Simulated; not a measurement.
# interstitial Ti in Si: molecular dynamics, part 2 of 3

Purpose: to see whether the interstitial stays in its void or moves on. The start is relaxed first. Runs: 160 steps of 2 fs at constant energy, with velocities drawn for 2400 K; 280 steps of 2 fs at constant energy, with velocities drawn for 1680 K. The host cell (diamond) has 16 atoms; the extra atom is the last.

DFT PBE, plane waves, PAW, scalar-relativistic, no spin polarisation.

**6. Frames and traces**

The trajectory, every 7 steps (energies from step 0); msd is the mean square displacement from the start, the centre of mass held:

```tsv
time (fs)	T (K)	potential energy change (meV/atom)	total energy change (meV/atom)	msd Si (Å²)	msd Ti (Å²)
0.0	2400	0.0	0.00	0.000	0.000
14.0	981	173.8	1.20	0.031	0.003
28.0	743	202.6	0.99	0.060	0.005
42.0	1464	114.5	0.63	0.070	0.007
56.0	1032	167.3	0.90	0.095	0.010
70.0	1093	159.8	0.74	0.115	0.011
84.0	1082	161.1	0.68	0.131	0.009
98.0	710	206.6	1.05	0.139	0.006
112.0	1289	135.7	0.65	0.127	0.006
126.0	1055	164.5	0.95	0.119	0.018
140.0	1125	155.9	0.81	0.111	0.029
154.0	1137	154.5	0.85	0.107	0.023
168.0	1040	166.3	0.90	0.107	0.013
182.0	1145	153.5	0.85	0.102	0.028
196.0	1298	134.7	0.67	0.103	0.018
210.0	957	176.6	1.05	0.111	0.004
224.0	1274	137.7	0.69	0.108	0.032
238.0	1152	152.6	0.81	0.109	0.053
252.0	931	179.7	0.95	0.116	0.036
266.0	1058	164.1	0.83	0.116	0.013
280.0	1120	156.7	0.88	0.104	0.035
294.0	1223	144.0	0.74	0.086	0.093
308.0	1016	169.4	0.98	0.075	0.114
320.0	1303	134.1	0.66	0.065	0.090
```

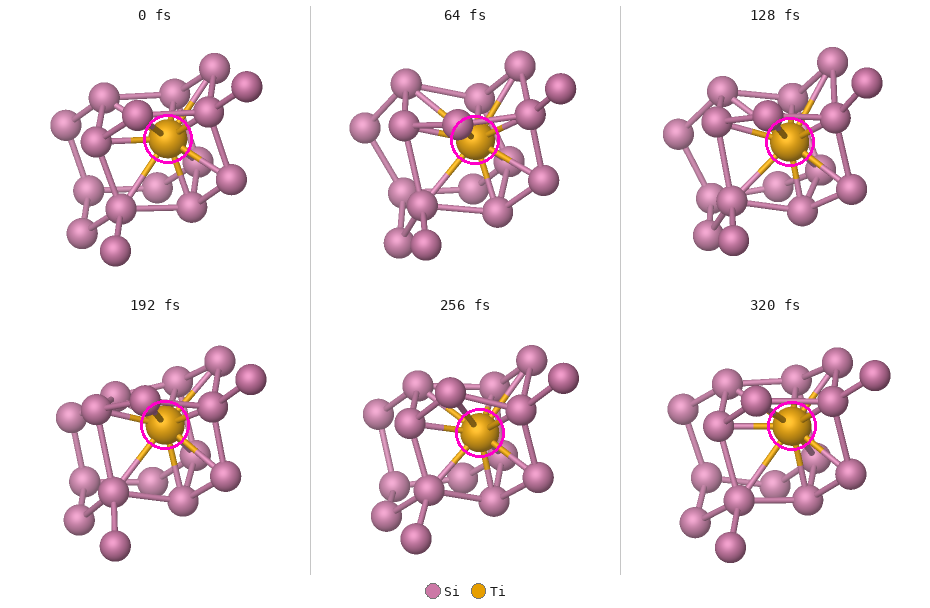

The system at six times, viewed slightly off an axis. Each atom of the cell is drawn once, at one copy chosen for all pictures, so bonds across the cell's faces may be missing. Atoms are followed across the cell's faces. Sticks are the contacts of the first frame, kept unless stretched by 40 %.

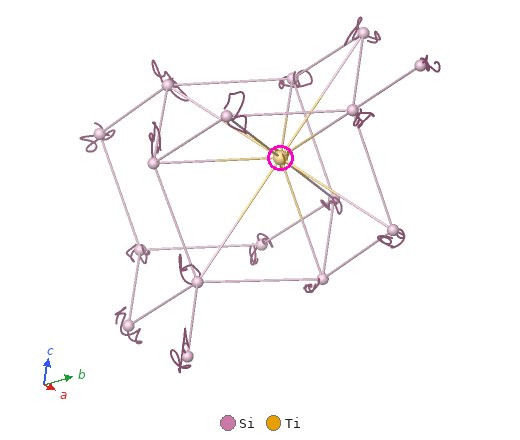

The track of every atom over the whole run, drawn from its starting place (pale balls).

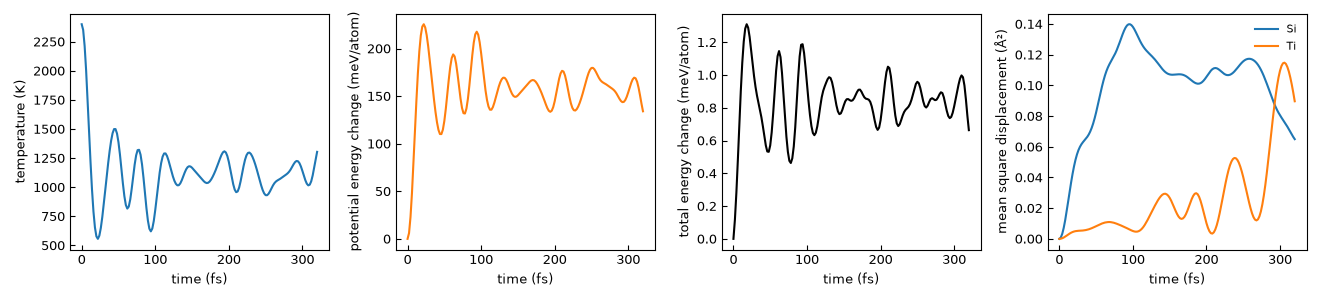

Traces against time; each panel has its own scale.

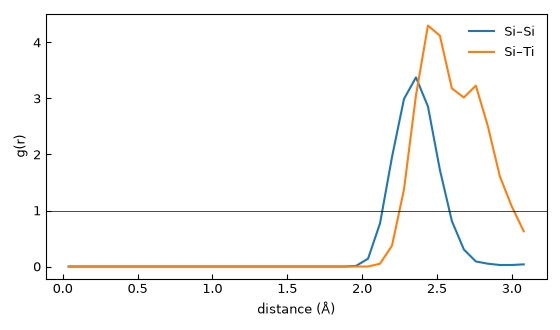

Pair distribution functions over the second half of the run, in bins of 0.08 Å, lightly smoothed, out to 3.1 Å.

First peaks of g(r) (not always the tallest), and, where a minimum follows, the mean number of second-named atoms round a first-named one up to the next minimum:

```tsv
pair	peak (Å)	height	minimum (Å)	neighbours
Si–Si	2.36	3.4	-	-
Si–Ti	2.44	4.3	-	-
```

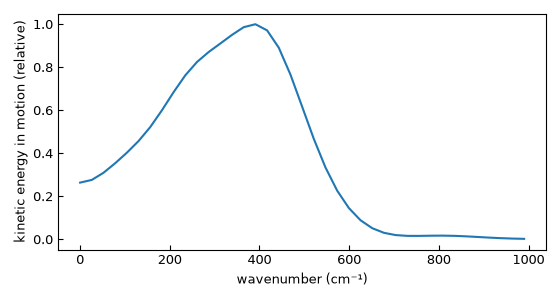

Power spectrum of the mass-weighted velocities; a run of 320 fs resolves no finer than about 210 cm⁻¹.

Maxima of the velocity power spectrum (cm⁻¹, relative height; resolution about 210 cm⁻¹): 390 (100).

**7. Positions and forces**

Extended XYZ, with forces in eV/Å:

```xyz
17
Lattice="0.000 5.430 5.430 5.430 0.000 5.430 5.430 5.430 0.000" Properties=species:S:1:pos:R:3:forces:R:3 pbc="T T T" time_fs=54.0 T=1158 dE=2.5825
Si    0.112    0.001    0.101   -0.271    0.977   -0.651
Si    1.375    1.462    1.406   -0.593   -1.053    1.342
Si    2.504    2.602   -0.154    1.548    0.435   -1.144
Si    4.102    4.075    1.205   -2.548    1.015   -0.331
Si    2.906    0.105    2.664    0.242    1.389   -0.497
Si    4.070    1.388    4.258    0.701    0.277   -0.720
Si    5.205    2.802    2.540    2.054   -2.369    2.300
Si    6.971    4.107    3.639   -1.469   -1.723    0.872
Si   -0.192    2.906    2.862   -0.410   -0.624   -0.825
Si    1.326    4.000    4.207    1.270   -0.156    0.528
Si    2.885    5.460    3.079   -1.684   -2.568   -2.234
Si    4.145    6.790    4.165    0.848    1.757    1.033
Si    2.620    2.496    5.708   -0.729    0.114   -0.824
Si    3.934    4.136    6.605    1.547    0.333   -0.130
Si    5.822    5.558    5.044   -0.838   -0.459    0.380
Si    6.723    6.456    7.022   -0.303    2.782    0.506
Ti    6.701    4.067    6.755    0.634   -0.128    0.397
17
Lattice="0.000 5.430 5.430 5.430 0.000 5.430 5.430 5.430 0.000" Properties=species:S:1:pos:R:3:forces:R:3 pbc="T T T" time_fs=106.0 T=1125 dE=2.6477
Si    0.104    0.090   -0.002   -0.615   -0.622    0.900
Si    1.226    1.344    1.638    0.480    0.377   -0.450
Si    2.574    2.710   -0.158    0.733   -2.530   -0.190
Si    3.847    4.066    1.151    2.608    0.346    0.899
Si    3.142    0.219    2.468   -1.709   -0.461    0.926
Si    4.045    1.423    4.283   -0.425   -1.252    0.042
Si    5.128    2.650    2.806    0.159    1.230   -1.997
Si    6.867    3.831    3.693    0.645    1.679   -0.549
Si   -0.387    2.959    2.728    0.661   -0.425    0.177
Si    1.289    3.871    4.300   -0.249    0.571   -1.355
Si    2.866    5.193    2.966   -0.663    0.565    0.117
Si    4.172    6.749    4.095   -0.623    0.146    0.285
Si    2.673    2.644    5.641    0.251    0.529    0.703
Si    4.256    4.372    6.361   -1.663   -1.017    0.445
Si    5.781    5.438    5.090    0.682    1.282   -0.300
Si    6.840    6.867    7.227    0.040   -1.158   -0.491
Ti    6.751    4.019    6.792   -0.313    0.740    0.838
17
Lattice="0.000 5.430 5.430 5.430 0.000 5.430 5.430 5.430 0.000" Properties=species:S:1:pos:R:3:forces:R:3 pbc="T T T" time_fs=160.0 T=1095 dE=2.7141
Si    0.071    0.096    0.064   -1.491   -0.486   -0.806
Si    1.300    1.417    1.425   -0.973   -0.020    0.975
Si    2.736    2.332   -0.015    0.031    1.662   -0.800
Si    4.214    3.810    1.018    0.349    0.602    2.049
Si    2.520   -0.019    2.701    2.479    0.973   -0.492
Si    3.991    1.269    4.073   -0.280    0.771    0.551
Si    5.528    2.642    2.834   -2.745    0.546   -0.399
Si    6.922    3.983    3.991   -0.322   -0.869    2.005
Si   -0.379    2.739    2.586    0.723    0.459    0.351
Si    1.108    3.911    4.210   -0.697    0.258   -0.933
Si    2.568    5.376    3.015    1.293    0.148   -0.067
Si    4.181    6.639    4.095   -0.752   -0.214   -0.834
Si    2.557    2.779    5.489    2.399   -0.449   -0.018
Si    4.115    4.407    6.616   -0.757   -0.373   -0.520
Si    6.009    5.926    5.159   -0.281   -1.892   -0.966
Si    6.810    6.858    6.943    1.761   -0.014    1.237
Ti    6.852    4.172    6.841   -0.737   -1.102   -1.333
17
Lattice="0.000 5.430 5.430 5.430 0.000 5.430 5.430 5.430 0.000" Properties=species:S:1:pos:R:3:forces:R:3 pbc="T T T" time_fs=214.0 T=996 dE=2.9197
Si   -0.407   -0.055   -0.003    2.131    0.196   -0.397
Si    1.161    1.241    1.347    0.389    0.156   -0.249
Si    3.012    2.610    0.070   -1.416    0.391    0.620
Si    4.201    4.159    1.732    0.440   -1.569   -3.155
Si    2.599   -0.048    2.850   -1.061   -0.907   -2.167
Si    3.865    1.342    3.998    0.767    1.009    0.843
Si    5.368    2.668    2.809    1.300   -2.414   -0.498
Si    6.735    3.848    4.093    1.614    0.655    1.187
Si   -0.246    2.734    2.661   -0.715   -0.726   -0.469
Si    1.140    4.014    3.967   -0.039    0.216    2.138
Si    2.736    5.228    2.752   -0.894    2.748    2.907
Si    4.120    6.639    4.046   -0.149    0.028    0.207
Si    2.878    2.954    5.334   -1.597   -0.784   -1.279
Si    4.081    4.365    6.529    1.103    1.189    1.560
Si    5.954    5.792    5.213   -0.638   -0.276    0.220
Si    7.283    6.942    6.891   -1.717    0.543    0.061
Ti    6.718    4.015    6.791    0.484   -0.455   -1.528
17
Lattice="0.000 5.430 5.430 5.430 0.000 5.430 5.430 5.430 0.000" Properties=species:S:1:pos:R:3:forces:R:3 pbc="T T T" time_fs=266.0 T=1058 dE=2.7902
Si   -0.132    0.106   -0.136   -1.339   -1.562    0.824
Si    1.187    1.324    1.195    0.239   -0.263    0.815
Si    2.822    2.598    0.242   -0.998    1.911    0.693
Si    4.153    4.008    1.628   -0.043    1.210   -0.157
Si    2.686    0.006    2.395   -1.695    0.048    2.477
Si    3.874    1.295    3.956   -0.330    0.336   -0.041
Si    5.444    2.296    2.617    0.844    1.687    0.324
Si    6.912    3.800    4.039   -0.429    0.516   -0.885
Si   -0.293    2.499    2.526   -0.466    0.438    0.994
Si    1.069    4.041    4.062    0.767   -0.502   -0.233
Si    2.531    5.651    3.067    1.160   -0.223   -0.476
Si    4.130    6.944    4.492    1.657   -1.977   -3.432
Si    2.905    3.032    5.300   -0.516   -0.319   -0.758
Si    4.224    4.356    6.727    0.228   -1.591   -0.554
Si    5.658    5.539    5.384    0.973   -0.029   -0.900
Si    7.166    6.958    6.654   -0.559   -0.762    0.765
Ti    6.801    4.003    6.873    0.507    1.082    0.546
17
Lattice="0.000 5.430 5.430 5.430 0.000 5.430 5.430 5.430 0.000" Properties=species:S:1:pos:R:3:forces:R:3 pbc="T T T" time_fs=320.0 T=1303 dE=2.2791
Si   -0.259   -0.158   -0.015    0.873    1.279   -0.538
Si    1.157    1.222    1.361    0.221    0.756   -1.270
Si    2.894    2.745   -0.037   -0.485   -0.164    1.650
Si    4.032    4.343    1.666    0.524   -1.415   -0.262
Si    2.472   -0.078    2.664    2.740    1.434   -0.634
Si    4.124    1.338    3.929   -0.650   -0.359   -0.762
Si    5.535    2.748    2.544   -1.296   -0.026    1.098
Si    6.957    3.909    3.968   -0.706   -1.195    0.695
Si   -0.185    2.598    2.658    0.199    0.489    0.232
Si    1.227    4.014    4.159   -0.552    0.929   -1.529
Si    2.838    5.729    3.002   -2.678   -0.845   -1.317
Si    4.250    6.700    4.251    0.817    1.990    0.988
Si    2.641    2.662    5.165    1.897   -0.063    1.096
Si    3.966    4.045    6.747   -0.199    0.017   -0.581
Si    5.594    5.259    5.233   -0.384    0.066    1.085
Si    6.883    6.910    6.702    0.443   -1.097    0.102
Ti    6.924    4.277    6.963   -0.765   -1.796   -0.050
```

On run 1: The temperature starts at 2400 K and averages 1117 K in the second half, where it ranges from 931 to 1308 K. About half is expected from a start at a minimum: kinetic energy passes into potential energy until both shares match. The total energy strays from its start by at most 1.31 meV/atom, 1.0 % of the mean kinetic energy, so a step of 2 fs is short enough over this time. The farthest move is 0.80 Å against a mean nearest distance of 2.3 Å: a large displacement, and the run is too short to tell whether atoms leave their places. The interstitial Ti17 strays up to 0.37 Å from where this run began and ends 0.33 Å from it (the host's drift taken out), so it has kept its site.

**8. Run 2**

280 steps of 2 fs at constant energy, with velocities drawn for 1680 K, starting from the last frame of an earlier run, with new velocities.

Input file input.yaml:

```yaml
crystal:
  lattice:
    - [0.0, 5.43, 5.43]
    - [5.43, 0.0, 5.43]
    - [5.43, 5.43, 0.0]
  atoms:
    - { symbol: Si, position: [0.0079561, -0.01078618, -0.03698331] }
    - { symbol: Si, position: [0.13128662, 0.11931516, 0.09380451] }
    - { symbol: Si, position: [-0.01712438, 0.01022892, 0.52269948] }
    - { symbol: Si, position: [0.18204359, 0.12476183, 0.61771303] }
    - { symbol: Si, position: [0.01045226, 0.48009512, -0.02480971] }
    - { symbol: Si, position: [0.10526434, 0.61839792, 0.14118299] }
    - { symbol: Si, position: [-0.02244902, 0.49091942, 0.52844] }
    - { symbol: Si, position: [0.08473299, 0.64608257, 0.63519213] }
    - { symbol: Si, position: [0.50099666, -0.01150939, -0.02260971] }
    - { symbol: Si, position: [0.63963467, 0.12631509, 0.09964942] }
    - { symbol: Si, position: [0.54271865, 0.01016326, 0.51243062] }
    - { symbol: Si, position: [0.61696538, 0.16593521, 0.61684895] }
    - { symbol: Si, position: [0.47748519, 0.47364714, 0.01279895] }
    - { symbol: Si, position: [0.62850377, 0.61402003, 0.11643367] }
    - { symbol: Si, position: [0.4509405, 0.51277708, 0.51749675] }
    - { symbol: Si, position: [0.61949566, 0.61468472, 0.6529935] }
    - { symbol: Ti, position: [0.39739349, 0.88489493, 0.39026678] }
basis:
  ecutwfc: 420.0
kpoints:
  mp_grid: { grid: [2, 2, 2] }
hamiltonian:
  xc: pbe
  pseudopotentials: { kind: paw, paw: { folder: soft_1 } }
scf:
  occupations: { method: fermi_dirac, width: 0.05 }
  lower_state_search: "off"
md:
  timestep: 2
  n_steps: 280
  ensemble: nve
  temperature: 1680.0
  initial_velocities: maxwell_boltzmann
  seed: 469
```

On the command line:

```sh
$ dft run input.yaml --threads 1 --pin off --max-ram 3072MiB --backend cpu --events-out ev --progress --plain --runs-dir out
```

Standard output (excerpt; [...] marks lines left out):

```text
Warning: md: disabling space-group detection — thermal motion breaks the input geometry's symmetry, so no spatial operation reduces the k-mesh or symmetrises the density; time reversal is kept, so that k and −k are solved as one point where they differ and the mesh holds both, and exact [...]
Warning: RAYON_NUM_THREADS=1 ignored (pool sized by the plan → 1); use --threads N
[...]
Pseudopotentials: kind: paw
Pseudopotential: Si, paw, valence charge 4, recommended cutoff 420 eV (normal), <dir>
Pseudopotential: Ti, paw, valence charge 12, recommended cutoff 420 eV (normal), <dir>
Functional definition: PBE
[...]
md step    33: t =    66.00 fs  T =  1278.0 K  F+E_penalty+E_count = -12667.16353096 eV  E_kin = 2.643052 eV  conserved = -12664.52047900 eV  (5 SCF iters)
[...]
md step    44: t =    88.00 fs  T =   845.8 K  F+E_penalty+E_count = -12666.26541515 eV  E_kin = 1.749304 eV  conserved = -12664.51611144 eV  (4 SCF iters)
md step    45: t =    90.00 fs  T =   855.7 K  F+E_penalty+E_count = -12666.28573166 eV  E_kin = 1.769729 eV  conserved = -12664.51600262 eV  (4 SCF iters)
md step    46: t =    92.00 fs  T =   877.3 K  F+E_penalty+E_count = -12666.33048360 eV  E_kin = 1.814442 eV  conserved = -12664.51604205 eV  (4 SCF iters)
```

**9. The output, continued: dynamics from the last frame of the run before**

Output, continued (excerpt; [...] marks lines left out):

```text
md step    47: t =    94.00 fs  T =   910.2 K  F+E_penalty+E_count = -12666.39866900 eV  E_kin = 1.882439 eV  conserved = -12664.51622961 eV  (4 SCF iters)
[...]
md step    65: t =   130.00 fs  T =  1071.2 K  F+E_penalty+E_count = -12666.72956102 eV  E_kin = 2.215423 eV  conserved = -12664.51413837 eV  (3 SCF iters)
[...]
  atom   5  Si     2.26211954     0.10017114     0.97773370
  atom   6  Si    -0.24079342     0.11963270    -0.80885741
  atom   7  Si    -3.34281737     0.52151429     0.58708473
  atom   8  Si     1.10764834     0.49915866     1.18412037
[...]
--- Band table (eV; the first three rows and the last of 8) ---
[...]
--- MD trajectory: 280 steps, t = 0.0 → 560.0 fs ---
  final state: T = 842.6 K   F+E_penalty+E_count = -12666.25706763 eV   E_kin = 1.742717 eV
  conserved energy: peak-to-peak 1.079e-2 eV (6.349e-4 eV/atom) over 560.0 fs
```

Wall time 26 min (1 thread of Arm Neoverse V1, shared host); peak memory 0.62 GiB.

**10. What the atoms did**

One step in 15; energies are changes from step 0; msd is the mean square displacement from the start, the centre of mass held:

```tsv
time (fs)	T (K)	potential energy change (meV/atom)	total energy change (meV/atom)	msd Si (Å²)	msd Ti (Å²)
0.0	1680	0.0	0.00	0.000	0.000
30.0	1516	20.0	0.11	0.081	0.018
60.0	1302	46.0	0.07	0.159	0.147
90.0	856	100.7	0.39	0.213	0.127
120.0	1101	70.8	0.35	0.235	0.028
150.0	1443	29.0	0.21	0.204	0.026
180.0	1552	15.6	0.09	0.199	0.179
210.0	1304	45.9	0.16	0.259	0.229
240.0	954	88.6	0.33	0.322	0.117
270.0	1086	72.6	0.28	0.318	0.083
300.0	1328	43.0	0.26	0.216	0.154
330.0	1591	11.0	0.14	0.139	0.158
360.0	1338	42.0	0.41	0.139	0.129
390.0	1304	46.0	0.25	0.165	0.239
420.0	1594	10.4	0.00	0.227	0.130
450.0	1114	69.2	0.34	0.291	0.011
480.0	1053	76.6	0.32	0.327	0.027
510.0	1209	57.6	0.33	0.337	0.014
540.0	1371	37.7	0.11	0.334	0.095
560.0	843	102.4	0.49	0.347	0.143
```

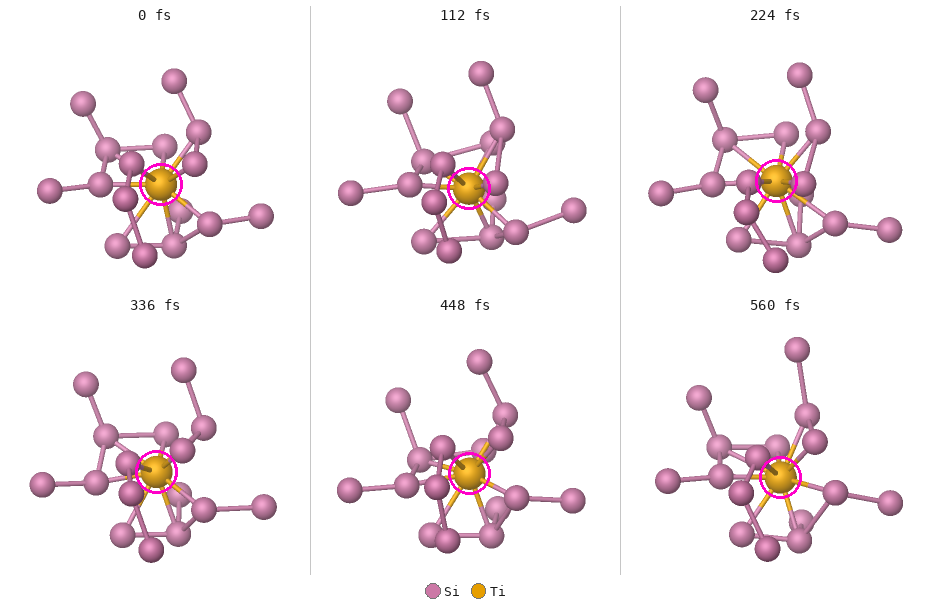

Six frames of the run, seen slightly off an axis. Each atom of the cell is drawn once, at one copy chosen for all pictures, so bonds across the cell's faces may be missing. Atoms are followed across the cell's faces. Sticks are the contacts of the first frame, kept unless stretched by 40 %.

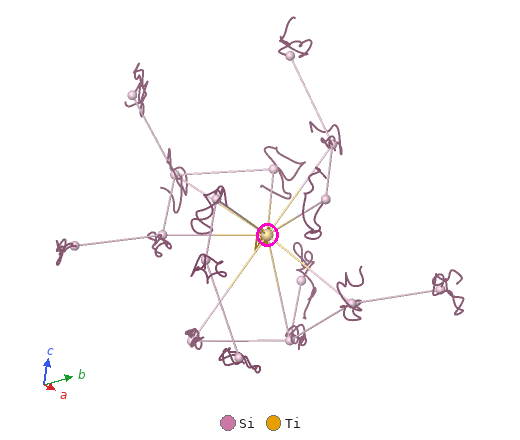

The track of every atom over the whole run, drawn from its starting place (pale balls).

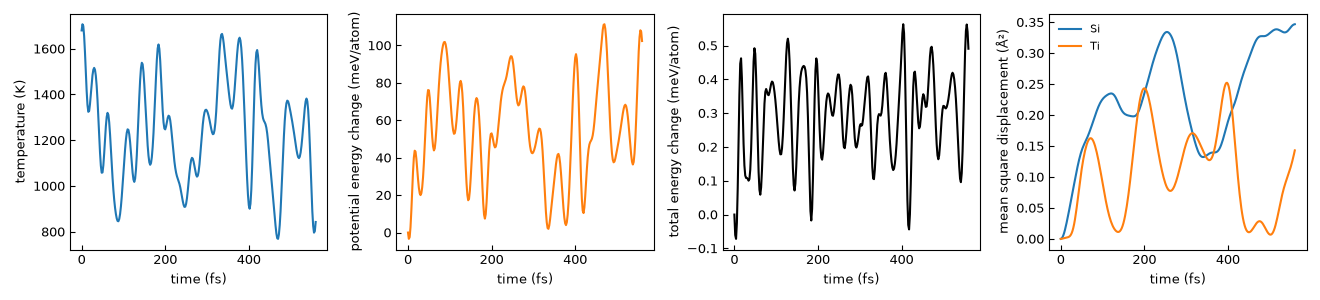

Traces against time; each panel has its own scale.

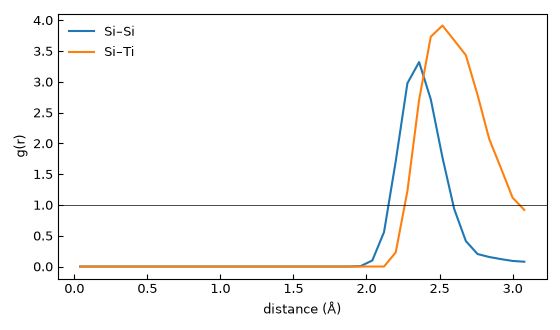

Pair distribution functions over the second half of the run, in bins of 0.08 Å, lightly smoothed, out to 3.1 Å.

First peaks of g(r) (not always the tallest), and, where a minimum follows, the mean number of second-named atoms round a first-named one up to the next minimum:

```tsv
pair	peak (Å)	height	minimum (Å)	neighbours
Si–Si	2.36	3.3	-	-
Si–Ti	2.52	3.9	-	-
```

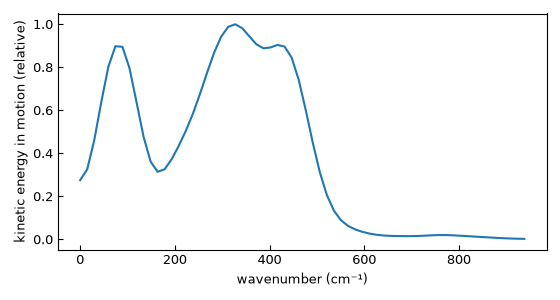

Power spectrum of the mass-weighted velocities; a run of 560 fs resolves no finer than about 120 cm⁻¹.

Maxima of the velocity power spectrum (cm⁻¹, relative height; resolution about 120 cm⁻¹): 70 (90), 330 (100), 420 (90).

(Continued in part 3 of 3.)
